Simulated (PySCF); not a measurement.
**NMR shielding calculation, with input and output: C6H7NS**

System: C6H7NS (2-(methylthio)pyridine), SMILES CSc1ccccn1.
Method: GIAO PBE0/pcSseg-1 NMR shielding, non-relativistic, gas phase (PySCF 2.14.0).

The geometry comes from this level: GFN2-xTB, NEB image 0 of 0 to 8. It belongs to a series of runs on one base structure; here: NEB image 0 of 0 to 8. Figures and captions count atoms from 1; the log counts them from 0 in places.

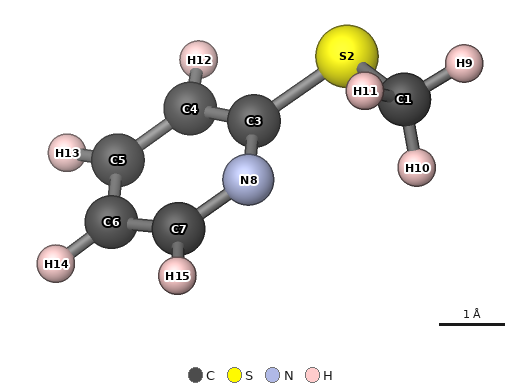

*The structure (ball-and-stick view, seen at a tilt; atoms are numbered from 1 in the order of the input).*

Bond lengths as drawn: C–C 1.38 to 1.40 Å, C–H 1.08 to 1.09 Å, C–N 1.32 Å and C–S 1.76 to 1.81 Å.

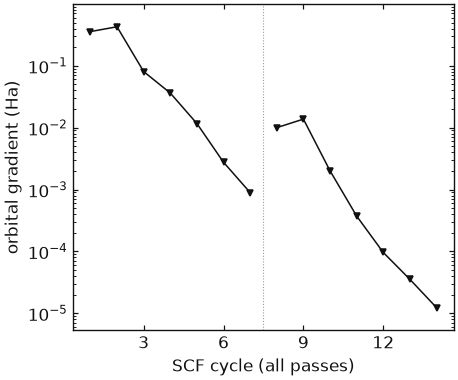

*Convergence of the self-consistent field: orbital gradient against the SCF cycle. The dotted line marks the change from a coarse to the final integration grid.*

The first 7 cycles use a coarse grid, the final grid takes over at cycle 8, and the field converges after 14 cycles in all.

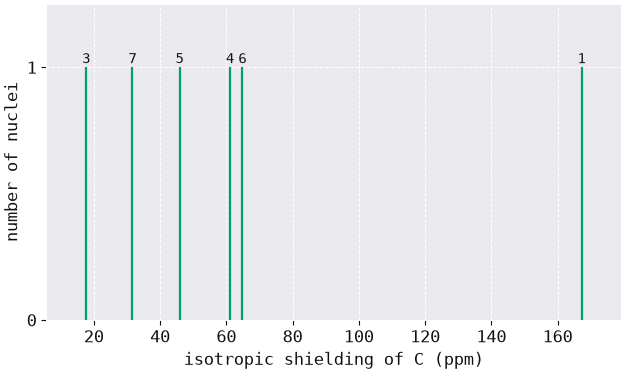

*Isotropic shieldings of the carbon nuclei in this fixed geometry, labelled by atom number; shielding grows to the right, so chemical shift grows to the left.*

The least shielded is C3 (17.7 ppm), the most shielded C1 (167.2 ppm).

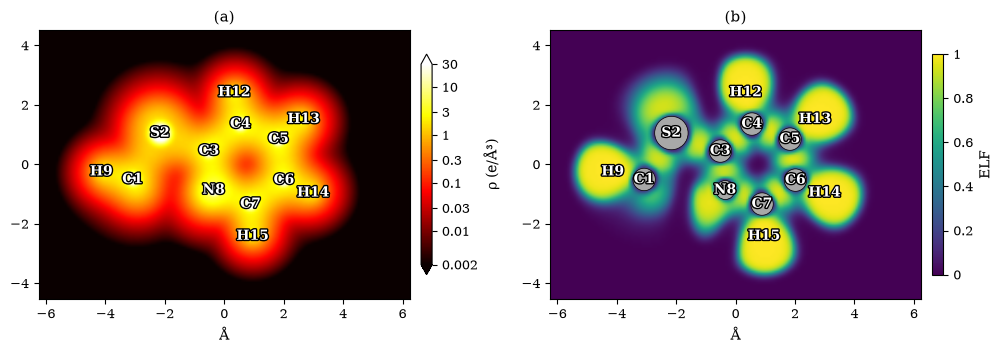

*(a) total electron density; (b) electron localisation function on the plane of atoms C5, C4 and H12. Grey discs, where drawn, cover atomic cores.*

Atoms in the plane: C, S, N and H. C–N (1.32 Å): ρ at the midpoint is about 2.5 e/Å³; the ELF peaks at about 0.90 between the atoms, as expected for localised, shared-pair bonding. C–S (1.76 Å): ρ is about 1.4 e/Å³ halfway; the ELF peaks at about 0.95 between the atoms, which marks a covalent bond.

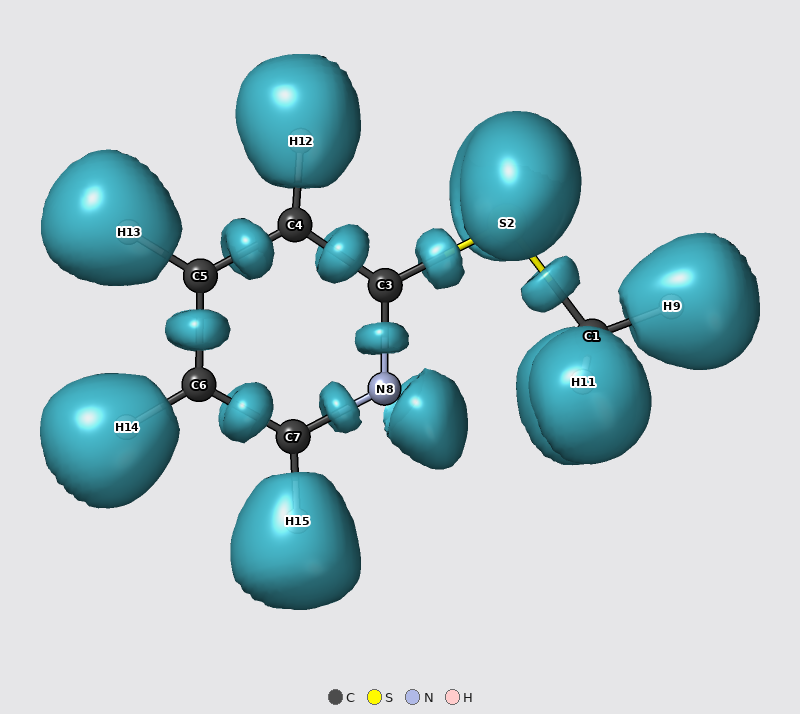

*Isosurface of the ELF at 0.8 (cyan), seen face on. Only the valence region is drawn (cores and ρ < 0.01 e/Å³ removed).*

Values along some short contacts: C–C (1.38 Å): the ELF peaks at about 0.95 between the atoms, which marks localised, shared-pair bonding.

The input that produced these results follows, with the program's output.

**The input**
```
{"job": {"kind": "nmr", "xc": "PBE0", "basis": "pcSseg-1", "pop": false}, "charge": 0, "multiplicity": 1}
C      2.851600    -0.314200     0.024700
S      1.873500     1.189100     0.282200
C      0.251900     0.539200     0.108100
C     -0.843500     1.394600     0.240700
C     -2.104200     0.854300     0.099600
C     -2.232300    -0.505700    -0.165200
C     -1.077700    -1.258500    -0.276900
N      0.138200    -0.753700    -0.144500
H      3.894000    -0.025600     0.111700
H      2.637700    -0.707900    -0.963500
H      2.584100    -1.041600     0.784100
H     -0.685500     2.441000     0.446300
H     -2.979600     1.480300     0.194100
H     -3.202000    -0.962500    -0.281000
H     -1.110400    -2.320700    -0.482200
```

The first line tells a small driver script what to run in PySCF; the rest is the geometry in Å.

Command:
```bash
OMP_NUM_THREADS=1 python <driver script> task.json out
```

**What the program printed**
```
coarse grid: 13544 points
cycle   1  E = -685.1756388277  dE =  1.355e+00  |g| = 3.569e-01  |ddm| = 3.806e+00
cycle   2  E = -685.1676421983  dE =  7.997e-03  |g| = 4.268e-01  |ddm| = 7.754e-01
cycle   3  E = -685.2076875005  dE = -4.005e-02  |g| = 8.063e-02  |ddm| = 4.065e-01
cycle   4  E = -685.2090017812  dE = -1.314e-03  |g| = 3.626e-02  |ddm| = 1.167e-01
cycle   5  E = -685.2093132853  dE = -3.115e-04  |g| = 1.166e-02  |ddm| = 4.621e-02
cycle   6  E = -685.2093487227  dE = -3.544e-05  |g| = 2.756e-03  |ddm| = 1.391e-02
cycle   7  E = -685.2093503887  dE = -1.666e-06  |g| = 8.917e-04  |ddm| = 3.079e-03
final grid: 127592 points
cycle   8  E = -685.2578691193  dE = -2.595e-05  |g| = 9.996e-03  |ddm| = 3.769e-02
cycle   9  E = -685.2578472183  dE =  2.190e-05  |g| = 1.373e-02  |ddm| = 2.395e-02
cycle  10  E = -685.2578934505  dE = -4.623e-05  |g| = 2.005e-03  |ddm| = 1.544e-02
cycle  11  E = -685.2578944123  dE = -9.618e-07  |g| = 3.720e-04  |ddm| = 2.220e-03
cycle  12  E = -685.2578944466  dE = -3.434e-08  |g| = 9.594e-05  |ddm| = 4.989e-04
cycle  13  E = -685.2578944487  dE = -2.040e-09  |g| = 3.530e-05  |ddm| = 1.333e-04
cycle  14  E = -685.2578944490  dE = -3.056e-10  |g| = 1.232e-05  |ddm| = 4.383e-05
converged SCF energy = -685.2578944490

GIAO shielding tensors (ppm)
atom      isotropic    diamagn.    paramagn.     s11        s22        s33       span
  0 C      167.216     249.670     -82.454    159.752    163.759    178.137     18.385
  1 S      458.120    1056.716    -598.596    262.092    380.433    731.836    469.744
  2 C       17.650     257.502    -239.852    -66.203     -9.482    128.636    194.839
  3 C       61.051     254.223    -193.172    -45.865     60.948    168.070    213.934
  4 C       45.852     251.931    -206.079    -67.458     25.064    179.950    247.408
  5 C       64.823     257.729    -192.906    -44.626     61.307    177.788    222.414
  6 C       31.644     249.519    -217.875    -76.983     27.749    144.166    221.149
  7 N      -68.301     333.071    -401.372   -348.299   -149.335    292.731    641.030
  8 H       29.707      27.650       2.057     24.694     27.044     37.383     12.690
  9 H       28.924      30.214      -1.290     24.056     26.409     36.308     12.252
 10 H       28.931      30.218      -1.286     24.065     26.411     36.318     12.252
 11 H       24.343      31.626      -7.283     20.382     23.095     29.552      9.170
 12 H       24.017      29.663      -5.646     20.874     24.308     26.870      5.995
 13 H       24.747      30.372      -5.625     22.150     24.674     27.416      5.267
 14 H       23.017      30.592      -7.574     18.676     23.492     26.884      8.208
```

**Key numbers**

| quantity | value |
| --- | --- |
| outcome | converged |
| total energy | −685.257894 hartree |
| HOMO | −6.29 eV |
| LUMO | −0.78 eV |
| dipole moment | 1.29 D |
| isotropic shielding, C | 17.7 to 167.2 ppm |
| isotropic shielding, S | 458.1 ppm |
| isotropic shielding, N | −68.3 ppm |
| isotropic shielding, H | 23.0 to 29.7 ppm |
| hardware | 1 CPU thread, shared host |
| wall time | 28 s |
| peak memory | 0.81 GiB |

Hardware: one thread of Intel Xeon Platinum 8488C. The machine was shared with other jobs.
